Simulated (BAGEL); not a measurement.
# RI-MP2/cc-pVDZ (density fitting with qzvpp-jkfit) run of C2H6N2 (SMILES C=NNC)

Aim: the energy change on altering one bond length of C2H6N2 at RI-MP2/cc-pVDZ (density fitting with qzvpp-jkfit), from 2 runs. 

Program for the calculation: BAGEL 1.2.2.

1 further run of the same task is left out (set aside as unsound or not needed). Runs told in other sessions of the task aren't counted.

## (1) The molecule

C2H6N2 has 10 atoms, charge 0, and is taken as a singlet. As SMILES, `C=NNC`. The coordinates come from a GFN2-xTB relaxation. This is one conformer, not always the lowest.

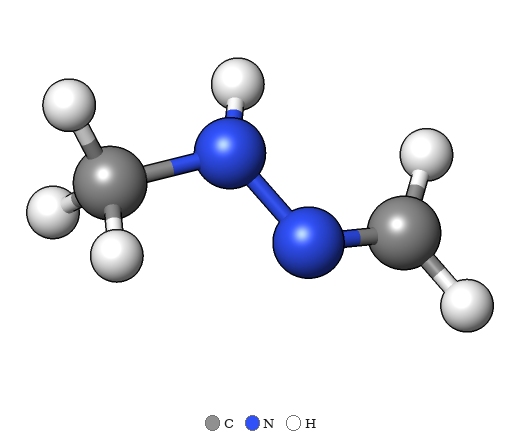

Viewed from a chosen angle; carbon grey, nitrogen blue, hydrogen white.

## (2) A single-point energy at RI-MP2/cc-pVDZ (density fitting with qzvpp-jkfit)

File input.json:

```json
{ "bagel": [

{
  "title": "molecule",
  "basis": "cc-pvdz.json",
  "df_basis": "qzvpp-jkfit",
  "angstrom": true,
  "geometry": [
    { "atom": "C", "xyz": [      -0.151520,       1.912180,       0.349430 ] },
    { "atom": "N", "xyz": [       0.268200,       0.860760,      -0.212570 ] },
    { "atom": "N", "xyz": [       0.096020,      -0.334960,       0.342930 ] },
    { "atom": "C", "xyz": [       0.215020,      -1.479440,      -0.521860 ] },
    { "atom": "H", "xyz": [       0.085960,       2.853360,      -0.111080 ] },
    { "atom": "H", "xyz": [      -0.726590,       1.921020,       1.278390 ] },
    { "atom": "H", "xyz": [      -0.568480,      -0.416430,       1.114630 ] },
    { "atom": "H", "xyz": [       0.534730,      -2.341580,       0.063260 ] },
    { "atom": "H", "xyz": [      -0.723880,      -1.725390,      -1.033180 ] },
    { "atom": "H", "xyz": [       0.970540,      -1.249520,      -1.269970 ] }
  ]
},

{
  "title": "hf"
},

{
  "title": "mp2",
  "ncore": 4
}

]}
```

The basis set cc-pVDZ is read from a file made from the Basis Set Exchange's data (not shown).

Run with:

```bash
$ BAGEL_NUM_THREADS=1 BAGEL input.json > input.out
```

The log of the run:

```text
* using 1 threads per process

  ===============================================================
  ===============================================================

  *** Geometry ***

  { "atom" : "C", "xyz" : [     -0.286331,      3.613497,      0.660327 ] },
  { "atom" : "N", "xyz" : [      0.506825,      1.626601,     -0.401699 ] },
  { "atom" : "N", "xyz" : [      0.181452,     -0.632983,      0.648044 ] },
  { "atom" : "C", "xyz" : [      0.406329,     -2.795736,     -0.986172 ] },
  { "atom" : "H", "xyz" : [      0.162441,      5.392069,     -0.209911 ] },
  { "atom" : "H", "xyz" : [     -1.373056,      3.630202,      2.415807 ] },
  { "atom" : "H", "xyz" : [     -1.074272,     -0.786939,      2.106345 ] },
  { "atom" : "H", "xyz" : [      1.010493,     -4.424945,      0.119544 ] },
  { "atom" : "H", "xyz" : [     -1.367935,     -3.260515,     -1.952427 ] },
  { "atom" : "H", "xyz" : [      1.834055,     -2.361251,     -2.399895 ] },

  Number of auxiliary basis functions:      412

  Since a DF basis is specified, we compute 2- and 3-index integrals:
    o Being stored without compression. Storage requirement is 0.024 GB

  Number of basis functions:       86
  Number of electrons      :       32

    * METHOD: MOLECULE                             0.19

  *** RHF ***

  === Nuclear Repulsion ===
   122.2765777767

      * DIIS with orbital gradients will be used.

  === RHF iteration (cc-pvdz.json) ===
      0       -187.92052740          0.01431742           0.05
      1       -188.04331870          0.00790866           0.05
      2       -188.07237559          0.00212587           0.05
      3       -188.07534523          0.00063211           0.05
      4       -188.07561378          0.00013640           0.05
      5       -188.07563871          0.00004554           0.05
      6       -188.07564135          0.00002252           0.05
      7       -188.07564181          0.00000535           0.05
      8       -188.07564184          0.00000234           0.05
      9       -188.07564185          0.00000060           0.05
     10       -188.07564185          0.00000028           0.05
     11       -188.07564185          0.00000008           0.05
     12       -188.07564185          0.00000003           0.05
     13       -188.07564185          0.00000001           0.05
     14       -188.07564185          0.00000001           0.05
    * SCF iteration converged.

    * Permanent dipole moment:
           (    0.492791,     0.291781,    -0.387606) a.u.

    * METHOD: HF                                   0.89

  *** RHF ***

  === Nuclear Repulsion ===
   122.2765777767

      * DIIS with orbital gradients will be used.

  === RHF iteration (cc-pvdz.json) ===
      0       -188.07564185          0.00000000           0.05
    * SCF iteration converged.

    * Permanent dipole moment:
           (    0.492791,     0.291781,    -0.387606) a.u.

  === DF-MP2 calculation ===

    * freezing 4 orbitals
    * 3-index integral transformation done
    * assembly done

      MP2 correlation energy:   -0.6121244955      0.04

      MP2 total energy:       -188.6877663446

    * METHOD: MP2                                  0.16

  ===============================================================
```

Wall time 1.4 s (1 thread of Arm Neoverse V1, shared host); peak memory 0.1 GiB.

## (3) The distorted shape, same level

File calc.json:

```json
{ "bagel" : [

{
  "title" : "molecule",
  "basis" : "cc-pvdz.json",
  "df_basis" : "qzvpp-jkfit",
  "angstrom" : "true",
  "geometry" : [
    { "atom" : "C", "xyz" : [   -0.169370,    2.083849,    0.479146 ] },
    { "atom" : "N", "xyz" : [    0.250350,    1.032429,   -0.082854 ] },
    { "atom" : "N", "xyz" : [    0.078170,   -0.163291,    0.472646 ] },
    { "atom" : "C", "xyz" : [    0.215020,   -1.479440,   -0.521860 ] },
    { "atom" : "H", "xyz" : [    0.068110,    3.025029,    0.018636 ] },
    { "atom" : "H", "xyz" : [   -0.744440,    2.092689,    1.408106 ] },
    { "atom" : "H", "xyz" : [   -0.586330,   -0.244761,    1.244346 ] },
    { "atom" : "H", "xyz" : [    0.534730,   -2.341580,    0.063260 ] },
    { "atom" : "H", "xyz" : [   -0.723880,   -1.725390,   -1.033180 ] },
    { "atom" : "H", "xyz" : [    0.970540,   -1.249520,   -1.269970 ] }
  ]
},
{ "title" : "hf", "charge" : 0 },
{ "title" : "mp2", "charge" : 0, "ncore" : 4 }

]}
```

The basis set cc-pVDZ is read from a file made from the Basis Set Exchange's data (not shown).

Run with:

```bash
$ BAGEL_NUM_THREADS=1 BAGEL calc.json > calc.out
```

The log of the run:

```text
* using 1 threads per process

  ===============================================================
  ===============================================================

  *** Geometry ***

  { "atom" : "C", "xyz" : [     -0.320063,      3.937904,      0.905455 ] },
  { "atom" : "N", "xyz" : [      0.473093,      1.951008,     -0.156571 ] },
  { "atom" : "N", "xyz" : [      0.147720,     -0.308575,      0.893171 ] },
  { "atom" : "C", "xyz" : [      0.406329,     -2.795736,     -0.986172 ] },
  { "atom" : "H", "xyz" : [      0.128709,      5.716476,      0.035217 ] },
  { "atom" : "H", "xyz" : [     -1.406788,      3.954609,      2.660935 ] },
  { "atom" : "H", "xyz" : [     -1.108003,     -0.462531,      2.351473 ] },
  { "atom" : "H", "xyz" : [      1.010493,     -4.424945,      0.119544 ] },
  { "atom" : "H", "xyz" : [     -1.367935,     -3.260515,     -1.952427 ] },
  { "atom" : "H", "xyz" : [      1.834055,     -2.361251,     -2.399895 ] },

  Number of auxiliary basis functions:      412

  Since a DF basis is specified, we compute 2- and 3-index integrals:
    o Being stored without compression. Storage requirement is 0.024 GB

  Number of basis functions:       86
  Number of electrons      :       32

    * METHOD: MOLECULE                             0.18

  *** RHF ***

  === Nuclear Repulsion ===
   118.1921365164

      * DIIS with orbital gradients will be used.

  === RHF iteration (cc-pvdz.json) ===
      0       -187.90809025          0.01350091           0.05
      1       -188.02395600          0.00729632           0.05
      2       -188.04950337          0.00215196           0.05
      3       -188.05256176          0.00061357           0.05
      4       -188.05282714          0.00013848           0.05
      5       -188.05285443          0.00004097           0.05
      6       -188.05285739          0.00001024           0.05
      7       -188.05285755          0.00000477           0.05
      8       -188.05285757          0.00000190           0.05
      9       -188.05285758          0.00000060           0.05
     10       -188.05285758          0.00000028           0.05
     11       -188.05285758          0.00000009           0.05
     12       -188.05285758          0.00000004           0.05
     13       -188.05285758          0.00000002           0.05
     14       -188.05285758          0.00000001           0.05
    * SCF iteration converged.

    * Permanent dipole moment:
           (    0.488698,     0.509712,    -0.235594) a.u.

    * METHOD: HF                                   0.86

  *** RHF ***

  === Nuclear Repulsion ===
   118.1921365164

      * DIIS with orbital gradients will be used.

  === RHF iteration (cc-pvdz.json) ===
      0       -188.05285758          0.00000000           0.05
    * SCF iteration converged.

    * Permanent dipole moment:
           (    0.488698,     0.509712,    -0.235594) a.u.

  === DF-MP2 calculation ===

    * freezing 4 orbitals
    * 3-index integral transformation done
    * assembly done

      MP2 correlation energy:   -0.6153698577      0.04

      MP2 total energy:       -188.6682274340

    * METHOD: MP2                                  0.16

  ===============================================================
```

Run time: 1.4 s. Hardware: 1 thread of Arm Neoverse V1, shared host; peak memory 0.1 GiB.

## (4) Summary of results

Level: RI-MP2/cc-pVDZ (density fitting with qzvpp-jkfit), 4 core orbitals frozen.

| quantity | value |
| --- | --- |
| first shape: total energy | -188.68777 Eh |
| first shape: correlation energy (4 core orbitals frozen) | -612.1 mEh |
| distorted shape: total energy | -188.66823 Eh |
| distorted shape: correlation energy (4 core orbitals frozen) | -615.4 mEh |
| energy change with the N3–C4 bond stretched from 1.439 to 1.655 Å | 0.532 eV |

What this shows: With the N3–C4 bond stretched from 1.439 to 1.655 Å the energy rises by 0.53 eV (51.3 kJ/mol). The first shape isn't relaxed at this level, so the change isn't measured from a minimum.
